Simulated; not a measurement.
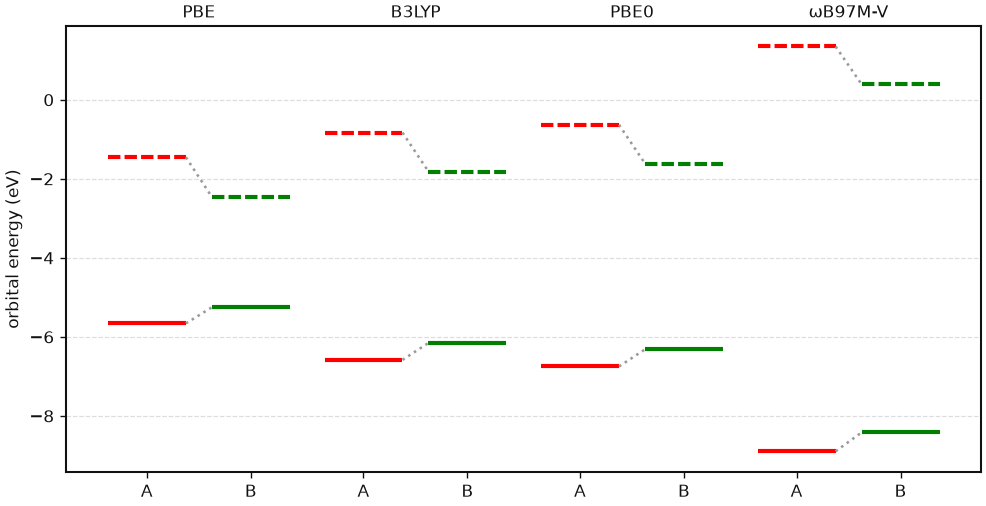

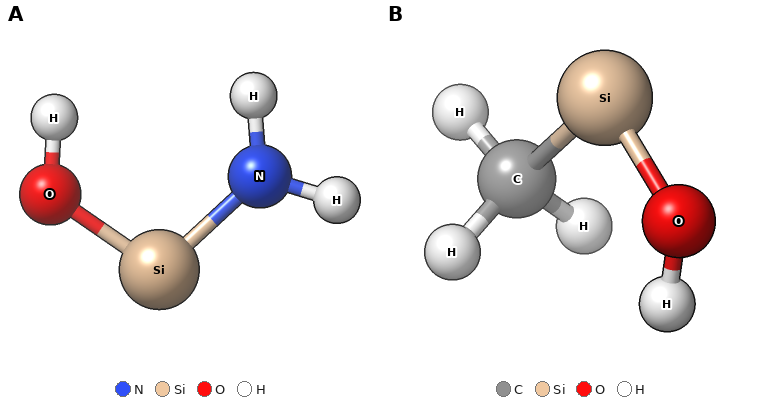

One change: A, SiNH₃O (SMILES N[Si]O), becomes B, CH₄OSi (SMILES C[Si]O). NH₂ on Si is replaced by CH₃. HOMO (solid) and LUMO (dashed) computed in def2-TZVPP at PBE0-D4/def2-TZVP geometries, both minima by their frequencies, gas phase. Empty levels above zero depend strongly on the basis.

**What does the change do to HOMO and LUMO?**

PBE: the HOMO rises by 0.41 eV, the LUMO falls by 1.01 eV, and the separation goes from 4.20 to 2.79 eV. B3LYP: the HOMO rises by 0.43 eV, the LUMO falls by 0.99 eV, and the separation goes from 5.75 to 4.34 eV. PBE0: the HOMO rises by 0.43 eV, the LUMO falls by 0.98 eV, and the separation goes from 6.11 to 4.70 eV. ωB97M-V: the HOMO rises by 0.48 eV, the LUMO falls by 0.96 eV, and the separation goes from 10.24 to 8.81 eV.

**Do the functionals agree on the effect?**

They agree on the direction for both levels; the HOMO shift lies between 0.41 and 0.48 eV and the LUMO shift between −1.01 and −0.96 eV, while the separations themselves differ by up to 6.0 eV between functionals.
